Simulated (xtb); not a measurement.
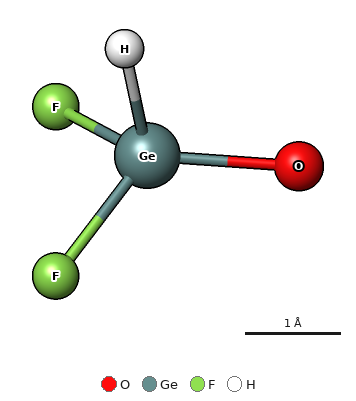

The input geometry (ball-and-stick view, seen at a tilt). Sticks mark near contacts. Bond lengths as drawn: F–Ge 1.72 Å, Ge–H 1.53 Å and Ge–O 1.60 Å.

# Run report: GeHOF$_{2}$, frequency calculation

- system: GeHOF$_{2}$, multiplicity 2, SMILES [O][GeH]([F])[F]
- method: GFN2-xTB (xtb 6.7.1)

The geometry was optimised with GFN2-xTB.

### Input file (geom.xyz)
```
5
start
O     -0.092524    -0.703321     1.572355
Ge    -0.060948    -0.047250     0.109036
F     -0.606838     1.555991    -0.183211
F     -0.671001    -0.869095    -1.271822
H      1.431320     0.063685    -0.226358
```

### File .CHRG
```
0
```

### File .UHF
```
1
```

### File detailed.inp
```
$symmetry
   desy=0.001
$end
```

Run as:
```bash
xtb geom.xyz --hess --gfn 2 --input detailed.inp -P 1 > geom.out 2> xtb.err
```

### The program's output
```
* xtb version 6.7.1
   ID    Z sym.   atoms
    1    8 O      1
    2   32 Ge     2
    3    9 F      3, 4
    4    1 H      5

           -------------------------------------------------
          |                Calculation Setup                |
           -------------------------------------------------

          program call               : xtb geom.xyz --hess --gfn 2 --input detailed.inp -P 1
          coordinate file            : geom.xyz
          omp threads                :                     1

           -------------------------------------------------
          |                 G F N 2 - x T B                 |
           -------------------------------------------------

      * Hamiltonian:
        H0-scaling (s, p, d)           1.850000    2.230000    2.230000
        zeta-weighting                 0.500000
      * Dispersion:
        s8                             2.700000
        a1                             0.520000
        a2                             5.000000
        s9                             5.000000
      * Repulsion:
        kExp                           1.500000    1.000000
        rExp                           1.000000
      * Coulomb:
        alpha                          2.000000
        third order                    shell-resolved
        anisotropic                    true
        a3                             3.000000
        a5                             4.000000
        cn-shift                       1.200000
        cn-exp                         4.000000
        max-rad                        5.000000

          ...................................................
          :                      SETUP                      :
          :.................................................:
          :  # basis functions                  23          :
          :  # atomic orbitals                  22          :
          :  # shells                           10          :
          :  # electrons                        25          :
          :  max. iterations                   250          :
          :  Hamiltonian                  GFN2-xTB          :
          :  restarted?                      false          :
          :  GBSA solvation                  false          :
          :  PC potential                    false          :
          :  electronic temp.          300.0000000     K    :
          :  accuracy                    1.0000000          :
          :  -> integral cutoff          0.2500000E+02      :
          :  -> integral neglect         0.1000000E-07      :
          :  -> SCF convergence          0.1000000E-05 Eh   :
          :  -> wf. convergence          0.1000000E-03 e    :
          :  Broyden damping             0.4000000          :
          :  net charge                          0          :
          :  unpaired electrons                  1          :
          ...................................................

 iter      E             dE          RMSdq      gap      omega  full diag
   1    -15.2030923 -0.152031E+02  0.150E+01    6.65       0.0  T
   2    -15.1096568  0.934356E-01  0.101E+01   10.14       1.0  T
   3    -15.8756600 -0.766003E+00  0.583E+00    7.47       1.0  T
   4    -15.9516170 -0.759570E-01  0.377E+00    8.02       1.0  T
   5    -15.9885377 -0.369207E-01  0.854E-01    8.11       1.0  T
   6    -15.9883830  0.154666E-03  0.455E-01    8.11       1.0  T
   7    -15.9885796 -0.196594E-03  0.145E-01    8.13       1.0  T
   8    -15.9886082 -0.286362E-04  0.331E-02    8.13       1.4  T
   9    -15.9886082  0.450442E-08  0.146E-02    8.13       3.1  T
  10    -15.9886092 -0.999197E-06  0.409E-03    8.12      10.9  T
  11    -15.9886093 -0.456019E-07  0.173E-03    8.12      25.9  T
  12    -15.9886093 -0.315525E-08  0.356E-04    8.12     125.7  T
  13    -15.9886093 -0.548859E-10  0.241E-04    8.12     185.2  T

   *** convergence criteria satisfied after 13 iterations ***

         #    Occupation            Energy/Eh            Energy/eV
      -------------------------------------------------------------
         1        2.0000           -0.8549537             -23.2645
       ...           ...                  ...                  ...
         7        2.0000           -0.5589394             -15.2095
         8        2.0000           -0.5403294             -14.7031
         9        2.0000           -0.5370144             -14.6129
        10        2.0000           -0.5318976             -14.4737
        11        2.0000           -0.5220462             -14.2056
        12        1.9999           -0.5138023             -13.9813
        13        1.0001           -0.4950815             -13.4719 (HOMO)
        14                         -0.1965112              -5.3473 (LUMO)
        15                         -0.1154255              -3.1409
        16                         -0.0790258              -2.1504
        17                         -0.0331470              -0.9020
        18                          0.0262256               0.7136
       ...                                ...                  ...
        22                          0.8375285              22.7903
      -------------------------------------------------------------
                  HL-Gap            0.2985704 Eh            8.1245 eV
             Fermi-level           -0.4251191 Eh          -11.5681 eV

 SCC (total)                   0 d,  0 h,  0 min,  0.004 sec
 SCC setup                      ...        0 min,  0.000 sec (  1.839%)
 Dispersion                     ...        0 min,  0.000 sec (  0.587%)
 classical contributions        ...        0 min,  0.000 sec (  0.281%)
 integral evaluation            ...        0 min,  0.001 sec ( 17.434%)
 iterations                     ...        0 min,  0.002 sec ( 58.377%)
 molecular gradient             ...        0 min,  0.001 sec ( 18.454%)
 printout                       ...        0 min,  0.000 sec (  2.794%)

         :::::::::::::::::::::::::::::::::::::::::::::::::::::
         ::                     SUMMARY                     ::
         :::::::::::::::::::::::::::::::::::::::::::::::::::::
         :: total energy             -15.961104711079 Eh    ::
         :: gradient norm              0.000051977634 Eh/a0 ::
         :: HOMO-LUMO gap              8.124513056658 eV    ::
         ::.................................................::
         :: SCC energy               -15.988609079550 Eh    ::
         :: -> isotropic ES            0.021342910987 Eh    ::
         :: -> anisotropic ES          0.004236640997 Eh    ::
         :: -> anisotropic XC         -0.003195656299 Eh    ::
         :: -> dispersion             -0.001879844161 Eh    ::
         :: repulsion energy           0.027504368471 Eh    ::
         :: add. restraining           0.000000000000 Eh    ::
         :: total charge               0.000000000000 e     ::
         :::::::::::::::::::::::::::::::::::::::::::::::::::::

           -------------------------------------------------
          |                Numerical Hessian                |
           -------------------------------------------------
step length          :   0.00500
SCC accuracy         :   0.30000
Hessian scale factor :   1.00000
frozen atoms in %    :   0.00000    0
RMS gradient         :   0.00005
estimated CPU  time      0.00 min

writing file <hessian>.

 projected vibrational frequencies (cm⁻¹)
eigval :       -0.00    -0.00    -0.00     0.00     0.00     0.00
eigval :      183.63   183.98   196.40   369.61   378.27   487.84
eigval :      510.18   819.13  1583.27
           -------------------------------------------------
          |                Property Printout                |
           -------------------------------------------------

    * Orbital Energies and Occupations

         #    Occupation            Energy/Eh            Energy/eV
      -------------------------------------------------------------
         1        2.0000           -0.8549541             -23.2645
         2        2.0000           -0.8433813             -22.9496
         3        2.0000           -0.7322786             -19.9263
         4        2.0000           -0.6499682             -17.6865
         5        2.0000           -0.5621159             -15.2960
         6        2.0000           -0.5613495             -15.2751
         7        2.0000           -0.5589398             -15.2095
         8        2.0000           -0.5403297             -14.7031
         9        2.0000           -0.5370147             -14.6129
        10        2.0000           -0.5318979             -14.4737
        11        2.0000           -0.5220466             -14.2056
        12        1.9999           -0.5138027             -13.9813
        13        1.0001           -0.4950815             -13.4719 (HOMO)
        14                         -0.1965116              -5.3474 (LUMO)
        15                         -0.1154259              -3.1409
        16                         -0.0790262              -2.1504
        17                         -0.0331474              -0.9020
        18                          0.0262249               0.7136
        19                          0.0907194               2.4686
        20                          0.6646602              18.0863
        21                          0.7821794              21.2842
        22                          0.8375282              22.7903
      -------------------------------------------------------------
                  HL-Gap            0.2985699 Eh            8.1245 eV
             Fermi-level           -0.4251193 Eh          -11.5681 eV

     #   Z          covCN         q      C6AA      α(0)
     1   8 O        0.785    -0.247    18.885     5.825
     2  32 Ge       3.147     0.423   198.424    26.990
     3   9 F        0.716    -0.192    11.162     3.945
     4   9 F        0.716    -0.192    11.162     3.945
     5   1 H        0.929     0.208     1.059     1.609

 Mol. C6AA /au·bohr⁶  :        656.407211
 Mol. C8AA /au·bohr⁸  :      33499.093459
 Mol. α(0) /au        :         42.313815

Wiberg/Mayer (AO) data.
largest (>0.10) Wiberg bond orders for each atom

 ---------------------------------------------------------------------------
     #   Z sym  total        # sym  WBO       # sym  WBO       # sym  WBO
 ---------------------------------------------------------------------------
     1   8 O    2.181 --     2 Ge   1.675     5 H    0.217     4 F    0.145
                             3 F    0.145
     2  32 Ge   4.399 --     1 O    1.675     3 F    1.080     4 F    1.080
                             5 H    0.565
     3   9 F    1.334 --     2 Ge   1.080     1 O    0.145
     4   9 F    1.333 --     2 Ge   1.080     1 O    0.145
     5   1 H    0.864 --     2 Ge   0.565     1 O    0.217
 ---------------------------------------------------------------------------

Topologies differ in total number of bonds
Writing topology from bond orders to xtbtopo.mol

molecular dipole:
                 x           y           z       tot (Debye)
 q only:        1.021       0.067      -0.209
   full:        1.008       0.186      -0.473       2.871
molecular quadrupole (traceless):
                xx          xy          yy          xz          yz          zz
 q only:        3.893       0.393      -1.457      -1.175       0.594      -2.436
  q+dip:        5.345       0.640      -2.012      -1.838       0.812      -3.333
   full:        6.438       0.817      -1.950      -2.274       1.514      -4.489

           -------------------------------------------------
          |               Frequency Printout                |
           -------------------------------------------------
 projected vibrational frequencies (cm⁻¹)
eigval :       -0.00    -0.00    -0.00     0.00     0.00     0.00
eigval :      183.63   183.98   196.40   369.61   378.27   487.84
eigval :      510.18   819.13  1583.27
 reduced masses (amu)
   1: 45.09   2: 21.38   3: 42.79   4: 22.39   5: 39.41   6: 31.95   7: 26.64   8: 36.99
   9: 24.45  10:  9.15  11: 11.47  12: 19.79  13: 23.99  14: 25.75  15:  1.66
Molecule has the following symmetry elements: (sigma)
It seems to be the Cs point group
 IR intensities (km·mol⁻¹)
   1:  1.22   2:  1.34   3:  0.52   4:  2.99   5:  0.68   6:  2.00   7: 23.02   8: 45.39
   9: 42.57  10:  5.88  11:  5.45  12: 52.26  13: 84.11  14: 30.52  15: 32.42
 Raman intensities (Ä⁴*amu⁻¹)
   1:  0.00   2:  0.00   3:  0.00   4:  0.00   5:  0.00   6:  0.00   7:  0.00   8:  0.00
   9:  0.00  10:  0.00  11:  0.00  12:  0.00  13:  0.00  14:  0.00  15:  0.00
 output can be read by thermo (or use thermo option).
 writing <g98.out> molden fake output.
 recommended (thermochemical) frequency scaling factor: 1.0
           -------------------------------------------------
          |             Thermodynamic Functions             |
           -------------------------------------------------

cs  symmetry found (for desy threshold:  0.10E-02) used in thermo

          ...................................................
          :                      SETUP                      :
          :.................................................:
          :  # frequencies                           9      :
          :  # imaginary freq.                       0      :
          :  linear?                             false      :
          :  only rotor calc.                    false      :
          :  symmetry                               cs      :
          :  rotational number                       1      :
          :  scaling factor                  1.0000000      :
          :  rotor cutoff                   50.0000000 cm⁻¹ :
          :  imag. cutoff                  -20.0000000 cm⁻¹ :
          :.................................................:

    mode    ω/cm⁻¹     T·S(HO)/kcal·mol⁻¹    T·S(FR)/kcal·mol⁻¹   T·S(vib)
   ------------------------------------------------------------------------
       1    183.63    -0.68311 ( 99.45%)    -0.67090 (  0.55%)    -0.68305
       2    183.98    -0.68205 ( 99.46%)    -0.67033 (  0.54%)    -0.68199
       3    196.40    -0.64595 ( 99.58%)    -0.65100 (  0.42%)    -0.64597
   ------------------------------------------------------------------------

   temp. (K)  partition function   enthalpy   heat capacity  entropy
                                   cal/mol     cal/K/mol   cal/K/mol   J/K/mol
 298.15  VIB   8.34                 1843.165     11.787     10.396
         ROT  0.727E+05              888.752      2.981     25.226
         INT  0.606E+06             2731.917     14.768     35.622
         TR   0.140E+28             1481.254      4.968     40.427
         TOT                        4213.1710    19.7358    76.0487   318.1878

       T/K    H(0)-H(T)+PV         H(T)/Eh          T*S/Eh         G(T)/Eh
   ------------------------------------------------------------------------
    298.15    0.671412E-02    0.174495E-01    0.361332E-01   -0.186837E-01
   ------------------------------------------------------------------------

         :::::::::::::::::::::::::::::::::::::::::::::::::::::
         ::                  THERMODYNAMIC                  ::
         :::::::::::::::::::::::::::::::::::::::::::::::::::::
         :: total free energy         -15.979788371473 Eh   ::
         ::.................................................::
         :: total energy              -15.961104711102 Eh   ::
         :: zero point energy           0.010735423576 Eh   ::
         :: G(RRHO) w/o ZPVE           -0.029419083947 Eh   ::
         :: G(RRHO) contrib.           -0.018683660371 Eh   ::
         :::::::::::::::::::::::::::::::::::::::::::::::::::::

           -------------------------------------------------
          | TOTAL ENERGY              -15.961104711102 Eh   |
          | TOTAL ENTHALPY            -15.943655172174 Eh   |
          | TOTAL FREE ENERGY         -15.979788371473 Eh   |
          | GRADIENT NORM               0.000051994918 Eh/α |
          | HOMO-LUMO GAP               8.124500498261 eV   |
           -------------------------------------------------

------------------------------------------------------------------------
------------------------------------------------------------------------
 total:
 *  cpu-time:     0 d,  0 h,  0 min,  0.079 sec
 * ratio c/w:     0.986 speedup
 SCF:
 *  cpu-time:     0 d,  0 h,  0 min,  0.004 sec
 * ratio c/w:     0.979 speedup
 analytical hessian:
 *  cpu-time:     0 d,  0 h,  0 min,  0.066 sec
 * ratio c/w:     0.988 speedup
```

### File vibspectrum
```
$vibrational spectrum
#  mode     symmetry     wave number   IR intensity    selection rules
#                         cm**(-1)      (km*mol⁻¹)        IR
     1                      -0.00         0.00000          -
     2                      -0.00         0.00000          -
     3                      -0.00         0.00000          -
     4                       0.00         0.00000          -
     5                       0.00         0.00000          -
     6                       0.00         0.00000          -
     7        a            183.63        23.01985         YES
     8        a            183.98        45.38881         YES
     9        a            196.40        42.56627         YES
    10        a            369.61         5.87910         YES
    11        a            378.27         5.44513         YES
    12        a            487.84        52.26388         YES
    13        a            510.18        84.10682         YES
    14        a            819.13        30.51782         YES
    15        a           1583.27        32.41565         YES
$end
```

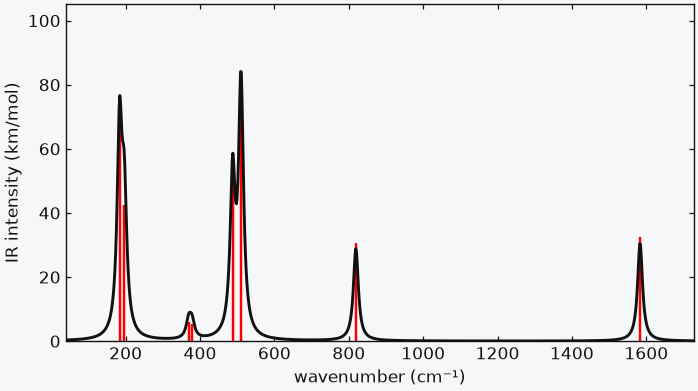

Harmonic infrared spectrum, unscaled: sticks (degenerate modes added up, dark ones marked on the axis) with a Lorentzian envelope of 16 cm⁻¹ full width, scaled to the tallest stick. 9 modes from 184 to 1583 cm⁻¹, none imaginary. The strongest line is at 510 cm⁻¹ (84 km/mol). All modes, in cm⁻¹ (km/mol): 184 (23), 184 (45), 196 (43), 370 (5.9), 378 (5.4), 488 (52), 510 (84), 819 (31), 1583 (32).

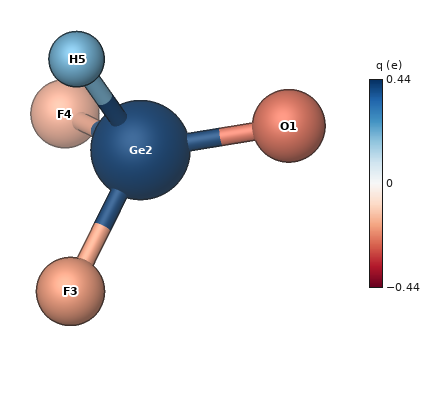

Mulliken charges, as the colour of each atom (ball-and-stick view, seen at a tilt; atoms are numbered from 1 in the order of the input). By element: O −0.25, Ge +0.42, F −0.19 and H +0.21 e.

### Summary

```tsv
quantity	value
outcome	converged
electrons treated	25
total energy	−15.961105 hartree
dispersion energy	−0.001880 hartree
basis functions	23
zero-point energy	0.010735 hartree
dipole moment	2.87 D
wavenumbers, lowest and highest	184 and 1583 cm⁻¹
hardware	1 thread of Intel Xeon @ 2.70GHz, 189 GiB of memory available, shared host
peak memory	0.071 GiB
```

### Remarks

Settings chosen away from the usual ones: method = gfn2-xtb; task = frequencies; x = {"symmetry_threshold": 0.001}; geo = {"prev": "A"}. The record of the run, not the program, notes: no spin polarisation: high-spin states lie too high.
